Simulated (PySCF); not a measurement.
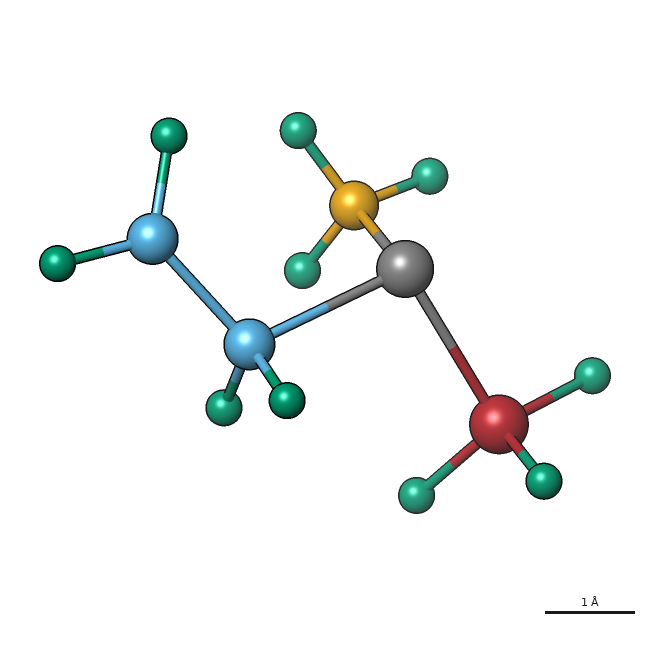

The picture shows a molecular structure as a ball-and-stick model. Every bond is drawn as one stick, whatever its order. Colours: boron blue, sulfur grey, carbon orange, silicon red, hydrogen teal.

Computed geometry: GFN2-xTB optimisation. No frequency run is at hand to confirm it as a minimum.

What does the picture show?

The molecule is CH₁₀B₂SSi. Its SMILES string is `B[BH2-][S@+](C)[SiH3]`. It has no ring. Among its groups: Si–H bond, B–H bond. The point group is C1. Coordination: 1 B trigonal planar; 1 B tetrahedral; 1 S trigonal pyramidal; 1 C tetrahedral; 1 Si tetrahedral.

More results for the same structure follow; atom numbers are the same in all pictures, views and colours differ.

### Geometry

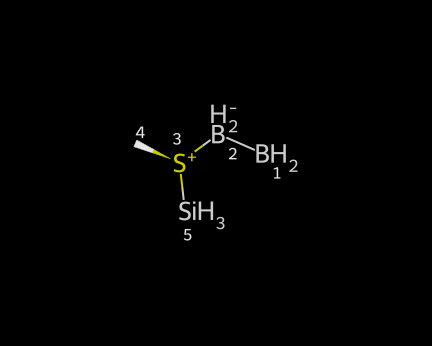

A structural formula, with wedges where it has stereocentres; small numbers name the atoms. The configuration is that of a computed structure (GFN2-xTB).

Question: What are the Cahn–Ingold–Prelog descriptors?

Answer: S3: R.

### Electronic properties

No frequency run is at hand to confirm it as a minimum. Properties computed with B3LYP/pcJ-1, gas phase (PySCF 2.14.0).

Question: Estimate the dipole moment.

Answer: 4.65 D.

### Spin–spin coupling

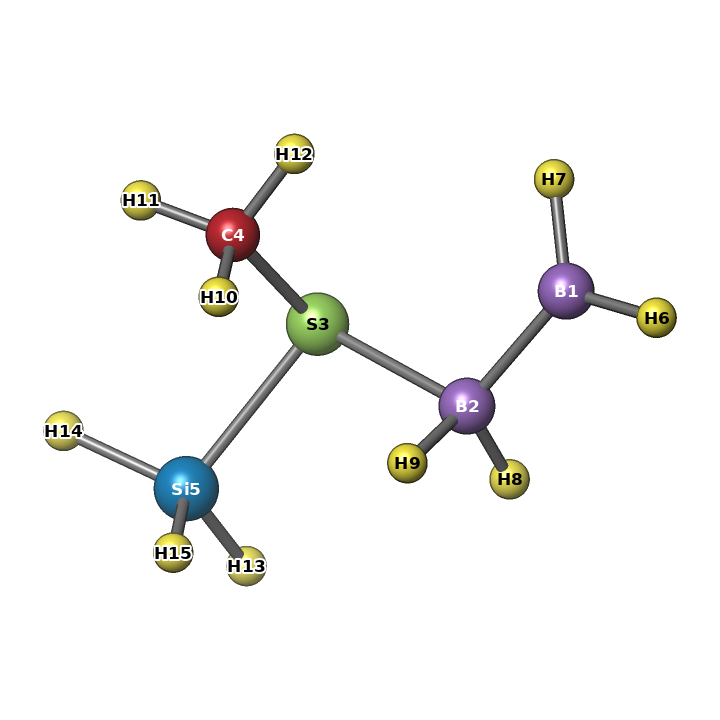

No frequency run is at hand to confirm it as a minimum. Properties computed with B3LYP/pcJ-1 indirect spin-spin coupling, non-relativistic, gas phase (PySCF 2.14.0). Isotopes: 11B, 13C, 1H, 33S, 29Si.

Give the spin–spin coupling constants of these pairs, with the number of bonds between them: B1/B2, B1/H6, B1/S3, B1/H9, B2/H6, B2/Si5, B2/H11, B2/H10, Si5/H8, Si5/H12.

```csv
pair,bonds apart,J (Hz)
"B1, B2",1,71.5
"B1, H6",1,119.6
"B1, S3",2,2.5
"B1, H9",2,0.5
"B2, H6",2,10.7
"B2, Si5",2,0.6
"B2, H11",3,2.0
"B2, H10",3,1.1
"Si5, H8",3,−1.3
"Si5, H12",3,−11.6
```

### Quadrupole coupling

No frequency run is at hand to confirm it as a minimum. Electric field gradients from the ground-state density, B3LYP/pcJ-1 (PySCF 2.14.0), non-relativistic apart from any core potentials.

Give the largest field-gradient component, the quadrupole coupling constant and the asymmetry for 11B at B1 (Q = 40.59 mb), 11B at B2 (Q = 40.59 mb), 33S at S3 (Q = −67.81 mb), 2H at H6 (Q = 2.86 mb), 2H at H7 (Q = 2.86 mb).

```json
{"atom": "B1", "V_zz (a.u.)": "0.637", "e²qQ/h (MHz)": "6.08", "η": "0.18"}
{"atom": "B2", "V_zz (a.u.)": "0.367", "e²qQ/h (MHz)": "3.50", "η": "0.31"}
{"atom": "S3", "V_zz (a.u.)": "−1.776", "e²qQ/h (MHz)": "28.3", "η": "0.92"}
{"atom": "H6", "V_zz (a.u.)": "0.231", "e²qQ/h (MHz)": "0.155", "η": "0.16"}
{"atom": "H7", "V_zz (a.u.)": "0.227", "e²qQ/h (MHz)": "0.153", "η": "0.16"}
```

The geometry is semi-empirical. Around B, Si such bond lengths and angles can be off by a tenth of an ångström or more and by several degrees, and values that hang on the shape move with them.

Time and hardware: the B3LYP/pcJ-1 indirect spin-spin coupling run behind this (15 atoms in its input) took 88 s on one thread of Arm Neoverse V1, with a peak memory of 0.99 GiB. The host was shared with other jobs.
